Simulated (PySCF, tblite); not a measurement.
**C₅H₁₃ClGeSi: geometry, infrared bands and NMR shifts**

Wanted: the infrared bands and NMR shifts of C₅H₁₃ClGeSi (`C=C(C)[Si@@H](Cl)[GeH2][CH2]C`), by calculation.

Computed with tblite 0.8.0 and PySCF 2.14.0, with density-fitted response routines of our own, on a single molecule in the gas phase. Atoms count from 0, in the outputs and in this text.

## Step 1: The molecule as given

21 atoms, charge 0, multiplicity 1; geometry from: force field or distance geometry start.

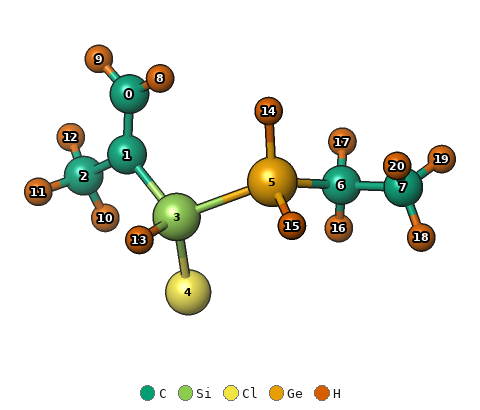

The starting geometry (carbon teal, silicon green, chlorine yellow, germanium amber, hydrogen orange), atoms numbered.

## Step 2: Geometry optimisation with GFN2-xTB

What the job is given:

```
{"job": {"kind": "relax", "xc": "GFN2-xTB", "basis": "xTB"}, "charge": 0, "multiplicity": 1}
C     -2.160000     1.636300    -0.023800
C     -2.227800     0.323000     0.129400
C     -3.365800    -0.467200    -0.429600
Si    -0.933000    -0.627200     1.040600
Cl    -0.958500    -2.612500     0.369500
Ge     1.156000     0.268700     0.911800
C      2.200700    -0.355700    -0.613100
C      3.669500    -0.138900    -0.217400
H     -1.354400     2.212000     0.376100
H     -2.956300     2.156000    -0.562000
H     -3.004300    -1.494300    -0.659000
H     -4.116100    -0.539700     0.418100
H     -3.862400     0.026500    -1.268500
H     -1.338500    -0.593800     2.462700
H      1.117300     1.829500     0.816900
H      1.937200    -0.132800     2.228700
H      2.042100    -1.424100    -0.806000
H      1.991800     0.239000    -1.522700
H      4.107500    -1.117400     0.097500
H      4.263200     0.171600    -1.121800
H      3.782900     0.658100     0.526700
```

Launch:

```console
> OMP_NUM_THREADS=1 python probes_run.py task.json out
```

This one command runs all jobs of the session in turn.

The program printed:

```text
step      E/eV     max force
  0    -694.60022    1.750
  1    -694.77203    0.695
  2    -694.85904    0.648
  3    -694.89497    0.549
  4    -694.93346    0.472
  5    -694.95826    0.361
  6    -694.97730    0.330
  7    -694.99239    0.315
  8    -695.00938    0.340
  9    -695.02139    0.287
 10    -695.03000    0.182
 11    -695.03740    0.208
 12    -695.04555    0.241
 13    -695.05377    0.245
 14    -695.05963    0.150
 15    -695.06293    0.109
 16    -695.06536    0.110
 17    -695.06814    0.171
 18    -695.07124    0.184
 19    -695.07417    0.131
 20    -695.07689    0.131
 21    -695.07972    0.156
 22    -695.08297    0.162
 23    -695.08638    0.147
 24    -695.08927    0.114
 25    -695.09187    0.115
 26    -695.09514    0.182
 27    -695.09935    0.205
 28    -695.10376    0.183
 29    -695.10776    0.135
 30    -695.11133    0.176
 31    -695.11485    0.252
 32    -695.11879    0.241
 33    -695.12246    0.153
 34    -695.12404    0.232
 35    -695.12729    0.127
 36    -695.12955    0.119
 37    -695.13310    0.144
 38    -695.13525    0.166
 39    -695.13737    0.139
 40    -695.13939    0.112
 41    -695.14143    0.133
 42    -695.14348    0.158
 43    -695.14547    0.143
 44    -695.14712    0.090
 45    -695.14821    0.090
 46    -695.14906    0.096
 47    -695.14994    0.089
 48    -695.15091    0.082
 49    -695.15196    0.092
 50    -695.15297    0.098
 51    -695.15378    0.082
 52    -695.15442    0.057
 53    -695.15498    0.058
 54    -695.15550    0.060
 55    -695.15599    0.054
 56    -695.15642    0.041
 57    -695.15680    0.051
 58    -695.15715    0.045
 59    -695.15747    0.034
 60    -695.15773    0.037
 61    -695.15797    0.037
 62    -695.15822    0.044
 63    -695.15851    0.042
 64    -695.15884    0.036
 65    -695.15911    0.034
 66    -695.15929    0.039
 67    -695.15945    0.038
 68    -695.15968    0.040
 69    -695.16002    0.047
 70    -695.16043    0.045
 71    -695.16082    0.040
 72    -695.16123    0.043
 73    -695.16173    0.044
 74    -695.16233    0.050
 75    -695.16289    0.050
 76    -695.16332    0.041
 77    -695.16369    0.041
 78    -695.16412    0.043
 79    -695.16464    0.045
 80    -695.16519    0.047
 81    -695.16568    0.047
 82    -695.16614    0.044
 83    -695.16659    0.046
 84    -695.16704    0.044
 85    -695.16741    0.037
 86    -695.16769    0.036
 87    -695.16790    0.033
 88    -695.16810    0.045
 89    -695.16828    0.029
 90    -695.16849    0.027
 91    -695.16859    0.028
 92    -695.16877    0.029
 93    -695.16890    0.022
 94    -695.16902    0.024
 95    -695.16913    0.022
 96    -695.16926    0.023
 97    -695.16940    0.026
 98    -695.16953    0.030
 99    -695.16967    0.031
100    -695.16987    0.038
101    -695.17016    0.044
102    -695.17047    0.036
103    -695.17071    0.039
104    -695.17092    0.041
105    -695.17120    0.042
106    -695.17165    0.046
107    -695.17237    0.050
108    -695.17327    0.057
109    -695.17419    0.060
110    -695.17508    0.059
111    -695.17583    0.102
112    -695.17635    0.052
113    -695.17698    0.058
114    -695.17745    0.091
115    -695.17778    0.044
116    -695.17817    0.035
117    -695.17860    0.046
118    -695.17911    0.043
119    -695.17944    0.041
120    -695.17980    0.069
121    -695.18008    0.041
122    -695.18032    0.025
123    -695.18049    0.028
124    -695.18061    0.028
125    -695.18072    0.026
126    -695.18083    0.027
127    -695.18094    0.029
128    -695.18112    0.039
129    -695.18136    0.038
130    -695.18160    0.026
131    -695.18173    0.020
132    -695.18180    0.016
133    -695.18186    0.017
134    -695.18196    0.026
135    -695.18209    0.039
136    -695.18225    0.042
137    -695.18241    0.033
138    -695.18257    0.031
139    -695.18273    0.024
140    -695.18287    0.027
141    -695.18298    0.026
142    -695.18309    0.026
143    -695.18322    0.029
144    -695.18341    0.031
145    -695.18367    0.040
146    -695.18385    0.032
147    -695.18398    0.021
148    -695.18405    0.025
149    -695.18411    0.022
150    -695.18415    0.016
151    -695.18420    0.017
152    -695.18425    0.018
153    -695.18430    0.015
154    -695.18434    0.012
155    -695.18437    0.012
156    -695.18439    0.009
```

The steps of the relaxation: (not every step is listed)

| step | energy from step 0 (eV) | largest force (eV/Å) |
| --- | --- | --- |
| 0 | 0.0000 | 1.7499 |
| 1 | -0.1718 | 0.6948 |
| 2 | -0.2588 | 0.6480 |
| 3 | -0.2947 | 0.5489 |
| 4 | -0.3332 | 0.4721 |
| 5 | -0.3580 | 0.3610 |
| 6 | -0.3771 | 0.3303 |
| 7 | -0.3922 | 0.3150 |
| 8 | -0.4092 | 0.3396 |
| 22 | -0.4828 | 0.1623 |
| 36 | -0.5293 | 0.1190 |
| 50 | -0.5527 | 0.0980 |
| 64 | -0.5586 | 0.0365 |
| 78 | -0.5639 | 0.0428 |
| 92 | -0.5685 | 0.0292 |
| 106 | -0.5714 | 0.0464 |
| 120 | -0.5796 | 0.0686 |
| 134 | -0.5817 | 0.0264 |
| 148 | -0.5838 | 0.0247 |
| 151 | -0.5840 | 0.0175 |
| 152 | -0.5840 | 0.0175 |
| 153 | -0.5841 | 0.0150 |
| 154 | -0.5841 | 0.0116 |
| 155 | -0.5841 | 0.0122 |
| 156 | -0.5842 | 0.0088 |

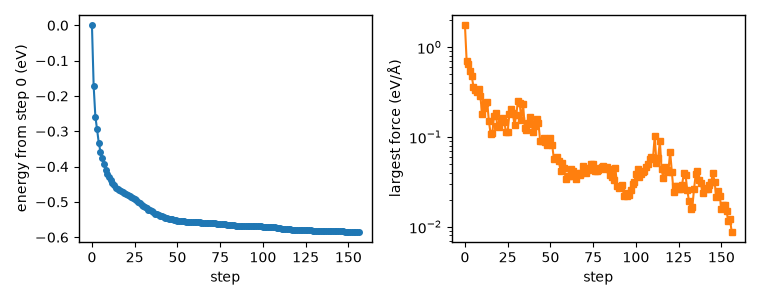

Energy and largest force along the relaxation.

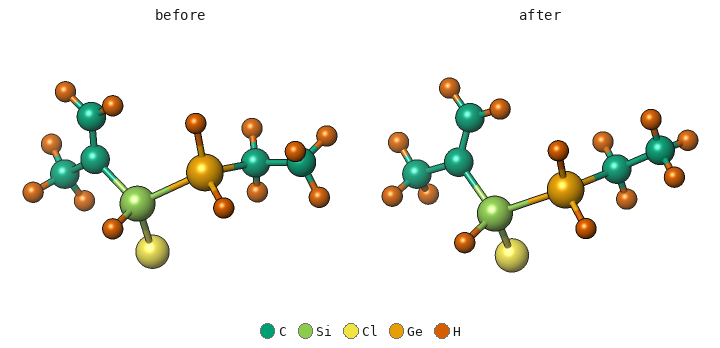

The geometry before (left) and after (right).

Distances of close pairs at the start and the end, largest changes first:

| bond | before (Å) | after (Å) | change (Å) |
| --- | --- | --- | --- |
| Ge5–H15 | 1.583 | 1.512 | -0.071 |
| Si3–Ge5 | 2.277 | 2.346 | +0.070 |
| Si3–Cl4 | 2.096 | 2.030 | -0.066 |
| Ge5–H14 | 1.564 | 1.512 | -0.052 |
| C1–Si3 | 1.847 | 1.895 | +0.048 |
| C2–H11 | 1.134 | 1.089 | -0.045 |
| Ge5–C6 | 1.951 | 1.988 | +0.037 |
| C7–H19 | 1.126 | 1.089 | -0.036 |

The end geometry stands in the next job.

## Step 3: Harmonic vibrations with GFN2-xTB

What the job is given:

```
{"job": {"kind": "ir", "xc": "GFN2-xTB", "basis": "xTB"}, "charge": 0, "multiplicity": 1}
C     -1.772068     1.431498    -0.441791
C     -2.182594     0.264115     0.034462
C     -3.554629    -0.264291    -0.251383
Si    -1.056784    -0.819259     1.106399
Cl    -1.035076    -2.681337     0.298762
Ge     1.156016    -0.043245     1.183822
C      2.239556    -0.371396    -0.449777
C      3.627200     0.250801    -0.379189
H     -0.782208     1.812826    -0.237203
H     -2.402858     2.060264    -1.052449
H     -3.484688    -1.228074    -0.753098
H     -4.096803    -0.420461     0.680062
H     -4.122247     0.418970    -0.879640
H     -1.670494    -0.967745     2.431749
H      1.250035     1.430277     1.508838
H      1.913354    -0.651331     2.342304
H      2.327274    -1.450235    -0.594520
H      1.705711     0.016618    -1.319829
H      4.173944    -0.131941     0.480843
H      4.201699     0.028503    -1.277468
H      3.556741     1.332387    -0.276664
```

The program printed:

```text
mode    cm-1     km/mol
  1      15.7      0.36
  2      31.4      0.01
  3      47.9      0.24
  4      54.4      0.93
  5      97.7      1.54
  6     107.5      3.90
  7     136.1      1.53
  8     148.3      1.17
  9     208.4      0.66
 10     226.0      0.87
 11     260.2      8.70
 12     328.8     12.48
 13     351.1     14.54
 14     387.3     18.56
 15     405.9      2.13
 16     499.5     69.86
 17     550.8     45.49
 18     564.3      9.84
 19     612.7    183.53
 20     617.0    363.13
 21     659.0    142.91
 22     672.0     33.86
 23     689.4     34.11
 24     749.2     59.59
 25     882.3    245.25
 26     910.0     39.05
 27     960.9     10.52
 28     973.1     10.46
 29    1007.0     18.47
 30    1011.9     19.77
 31    1038.1      0.42
 32    1067.0     15.22
 33    1212.0      2.35
 34    1233.7      2.39
 35    1262.1      1.94
 36    1397.7      5.78
 37    1414.3      0.63
 38    1416.4      1.46
 39    1466.0      0.18
 40    1477.5      9.30
 41    1485.8      3.43
 42    1500.7      1.36
 43    1501.5      4.06
 44    1681.0      3.67
 45    1890.6    368.07
 46    1952.1    513.97
 47    2183.5    260.51
 48    2944.8     35.82
 49    2960.6     36.72
 50    3006.6     57.68
 51    3007.7     24.24
 52    3013.0     42.04
 53    3020.8     24.05
 54    3021.6     27.13
 55    3026.8     28.77
 56    3057.9     24.95
 57    3081.5     64.26
```

The strongest bands and the atoms that carry them (share of the mass-weighted mode):

| cm⁻¹ | km/mol | atoms |
| --- | --- | --- |
| 500 | 69.9 | Si3 55 %, Cl4 31 % |
| 613 | 183.5 | H13 59 % |
| 617 | 363.1 | H13 79 % |
| 659 | 142.9 | Si3 24 %, H15 17 %, C1 11 %, H14 10 % |
| 882 | 245.2 | H14 49 %, H15 46 % |
| 1891 | 368.1 | H14 53 %, H15 46 % |
| 1952 | 514.0 | H15 53 %, H14 46 % |
| 2184 | 260.5 | H13 97 % |

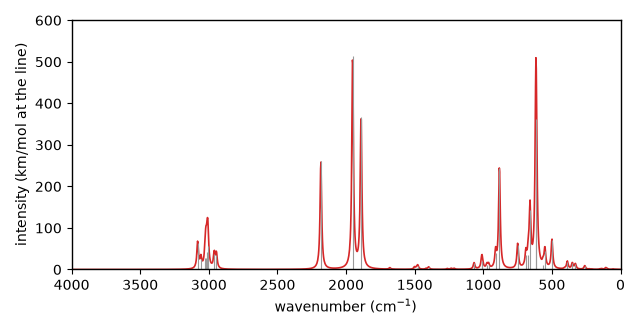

The infrared spectrum from these modes, unscaled. Lines are broadened to a width of 14 cm⁻¹ (Lorentzian).

## Step 4: Shielding tensors: PBE0/pcSseg-1

Settings changed since step 3:

```diff
@@ -1,2 +1,2 @@
-{"job": {"kind": "ir", "xc": "GFN2-xTB", "basis": "xTB"}, "charge": 0, "multiplicity": 1}
+{"job": {"kind": "nmr", "xc": "PBE0", "basis": "pcSseg-1"}, "charge": 0, "multiplicity": 1}
 C     -1.772068     1.431498    -0.441791
```

With the program's defaults for keys left out, this is: GIAO PBE0/pcSseg-1 NMR shielding, non-relativistic, gas phase.

The program printed:

```text
coarse grid: 78184 points
cycle   1  E = -3023.9380798980  dE = -7.834e-02  |g| = 9.495e-01  |ddm| = 4.157e+00
cycle   2  E = -3023.8911998311  dE =  4.688e-02  |g| = 1.003e+00  |ddm| = 1.222e+00
cycle   3  E = -3024.0329867997  dE = -1.418e-01  |g| = 1.060e-01  |ddm| = 8.077e-01
cycle   4  E = -3024.0354584893  dE = -2.472e-03  |g| = 3.687e-02  |ddm| = 1.375e-01
cycle   5  E = -3024.0357967226  dE = -3.382e-04  |g| = 6.993e-03  |ddm| = 3.606e-02
cycle   6  E = -3024.0358084659  dE = -1.174e-05  |g| = 1.486e-03  |ddm| = 9.577e-03
cycle   7  E = -3024.0358090463  dE = -5.805e-07  |g| = 3.618e-04  |ddm| = 2.198e-03
final grid: 162592 points
cycle   8  E = -3024.0357026033  dE = -8.646e-08  |g| = 4.752e-04  |ddm| = 2.839e-03
cycle   9  E = -3024.0357025109  dE =  9.242e-08  |g| = 7.589e-04  |ddm| = 1.181e-03
cycle  10  E = -3024.0357026634  dE = -1.525e-07  |g| = 8.976e-05  |ddm| = 7.140e-04
cycle  11  E = -3024.0357026654  dE = -2.008e-09  |g| = 1.154e-05  |ddm| = 8.244e-05
cycle  12  E = -3024.0357026654  dE = -2.547e-11  |g| = 4.687e-06  |ddm| = 1.373e-05
converged SCF energy = -3024.0357026654

GIAO shielding tensors (ppm)
atom      isotropic    diamagn.    paramagn.     s11        s22        s33       span
  0 C       50.749     256.752    -206.004    -58.518     65.854    144.909    203.427
  1 C       32.387     265.596    -233.209    -80.206      7.384    169.982    250.188
  2 C      161.317     244.175     -82.858    145.295    152.892    185.765     40.470
  3 Si     352.037     881.411    -529.374    299.215    369.048    387.847     88.632
  4 Cl    1003.142    1150.293    -147.151    950.285    989.752   1069.388    119.103
  5 Ge    1578.303    2761.408   -1183.105   1482.290   1515.174   1737.444    255.153
  6 C      180.528     253.074     -72.546    173.777    176.817    190.991     17.213
  7 C      172.113     244.666     -72.553    162.121    165.203    189.016     26.895
  8 H       25.936      35.605      -9.669     22.610     25.079     30.118      7.508
  9 H       25.600      31.843      -6.242     23.169     24.749     28.883      5.714
 10 H       29.183      28.327       0.856     23.862     30.436     33.251      9.389
 11 H       29.696      26.285       3.411     25.491     28.146     35.450      9.960
 12 H       29.732      27.731       2.002     25.654     28.149     35.394      9.739
 13 H       26.088      29.090      -3.002     22.871     24.171     31.223      8.352
 14 H       28.155      32.935      -4.780     21.806     23.411     39.248     17.442
 15 H       28.134      31.899      -3.766     21.662     23.191     39.548     17.885
 16 H       30.519      33.281      -2.762     23.858     30.758     36.941     13.083
 17 H       30.675      35.237      -4.561     24.295     30.861     36.870     12.575
 18 H       30.610      28.141       2.469     25.406     29.244     37.179     11.773
 19 H       30.136      26.987       3.149     24.653     27.037     38.718     14.065
 20 H       30.603      29.382       1.221     25.413     29.297     37.099     11.686
```

It took 95 s on 1 thread of Arm Neoverse N1, shared host; peak memory 1.1 GiB.

The references, computed at this level on geometries of the same kind, shield at (ppm): 1H TMS 31.72, 13C TMS 186.9, 29Si TMS 349.2, 73Ge GeMe4 1331, 35Cl HCl 950. Their shielding less the atom's gives the shift. The references are single molecules in the gas phase. Atoms listed in one row are averaged.

| atoms | environment | σ (ppm) | δ (ppm) |
| --- | --- | --- | --- |
| C1 | fully substituted alkene carbon | 32.4 | 154.5 |
| C0 | terminal =CH2 carbon | 50.7 | 136.2 |
| C2 | allylic methyl carbon | 161.3 | 25.6 |
| C7 | methyl carbon | 172.1 | 14.8 |
| C6 | sp3 CH2 bonded to Ge | 180.5 | 6.4 |
| H9 | hydrogen on a terminal =CH2 carbon | 25.60 | 6.12 |
| H8 | hydrogen on a terminal =CH2 carbon | 25.94 | 5.78 |
| H13 | hydrogen on a silicon bonded to C, Cl, Ge | 26.09 | 5.63 |
| H15 | hydrogen on a germanium bonded to C, Si | 28.13 | 3.58 |
| H14 | hydrogen on a germanium bonded to C, Si | 28.15 | 3.56 |
| H10, H11, H12 | hydrogen on an allylic methyl carbon | 29.54 | 2.18 |
| H18, H19, H20 | hydrogen on a methyl carbon | 30.45 | 1.27 |
| H16 | hydrogen on an sp3 CH2 bonded to Ge | 30.52 | 1.20 |
| H17 | hydrogen on an sp3 CH2 bonded to Ge | 30.68 | 1.04 |
| Si3 | silicon bonded to C, Cl, Ge, H | 352.0 | -2.9 |
| Cl4 | chlorine bonded to Si | 1003 | -53 |
| Ge5 | germanium bonded to C, Si, 2 H | 1578 | -247 |

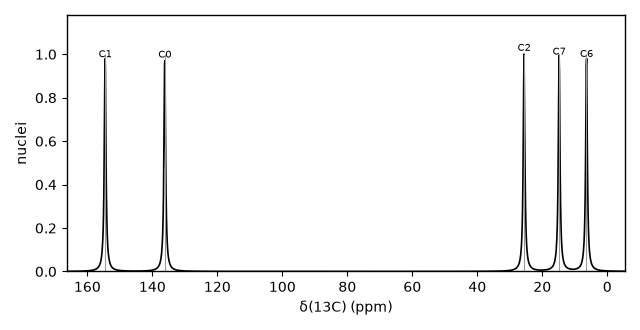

13C lines at the computed shifts, without couplings. Lines are broadened to a width of 0.59 ppm (Lorentzian).

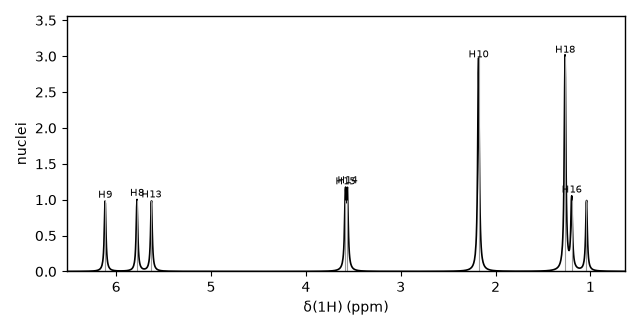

1H lines at the computed shifts, without couplings. Lines are broadened to a width of 0.02 ppm (Lorentzian).

Charges from the same density, by scheme (e):

| atoms | Mulliken | IAO | Hirshfeld | ESP fit |
| --- | --- | --- | --- | --- |
| C0 | -0.08 | -0.30 | -0.10 | -0.50 |
| C1 | -0.63 | -0.24 | -0.08 | 0.20 |
| C2 | -0.18 | -0.42 | -0.12 | -0.49 |
| Si3 | 0.85 | 0.66 | 0.27 | 0.06 |
| Cl4 | -0.33 | -0.32 | -0.12 | -0.16 |
| Ge5 | -0.11 | 0.31 | 0.23 | 0.18 |
| C6 | -0.51 | -0.47 | -0.14 | 0.07 |
| C7 | -0.26 | -0.41 | -0.12 | -0.26 |

Mulliken charges:

C0 -0.08; C1 -0.63; C2 -0.18; Si3 0.85; Cl4 -0.33; Ge5 -0.11; C6 -0.51; C7 -0.26; H8 0.13; H9 0.11; H10 0.14; H11 0.13; H12 0.11; H13 -0.05; H14 0.00; H15 0.02; H16 0.15; H17 0.14; H18 0.12; H19 0.12; H20 0.12

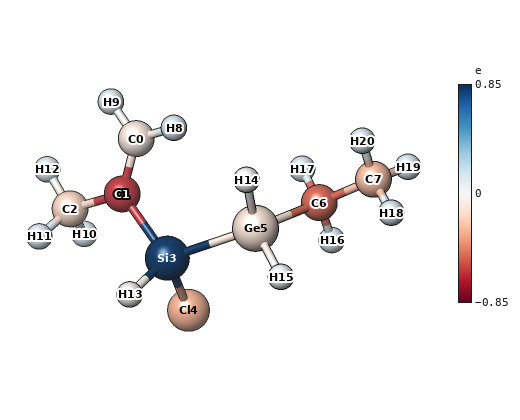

Mulliken charges, as colours on the atoms.

Mayer bond orders: C0–C1 1.97, C1–C2 1.05, C1–Si3 0.85, Si3–Cl4 0.95, Si3–Ge5 0.89, Ge5–C6 0.94, C6–C7 1.04.

## Step 5: Summary of results

| quantity | value |
| --- | --- |
| strongest single infrared mode (GFN2-xTB) | 1952 cm⁻¹, 514 km/mol |
| zero-point energy (GFN2-xTB) | 99.3 kcal/mol |
| 13C shifts against TMS (PBE0/pcSseg-1) | 154.5, 136.2, 25.6, 14.8, 6.4 ppm |
| 1H shifts against TMS (PBE0/pcSseg-1, means over atoms taken as alike) | 6.12, 5.78, 5.63, 3.58, 3.56, 2.18, 1.27, 1.20, 1.04 ppm |
| 29Si shifts against TMS (PBE0/pcSseg-1) | -2.9 ppm |
| 35Cl shifts against HCl (PBE0/pcSseg-1) | -53 ppm |
| 73Ge shifts against GeMe4 (PBE0/pcSseg-1) | -247 ppm |

Over 156 steps the energy fell by 0.584 eV; of the close pairs, Ge5–H15 changed most, 1.583 to 1.512 Å. All 57 modes are real, so the xTB geometry is a minimum. The strongest single mode, at 1952 cm⁻¹, moves mainly H15 and H14. Unscaled tight-binding wavenumbers are off by several per cent, some by more. Its intensities can rank the bands wrongly. C1 (fully substituted alkene carbon) lies farthest downfield among carbon, at 154.5 ppm; as expected for a trigonal carbon in a double bond. Spin-orbit coupling is left out, which matters for shieldings and couplings at and beside the heavy atoms.
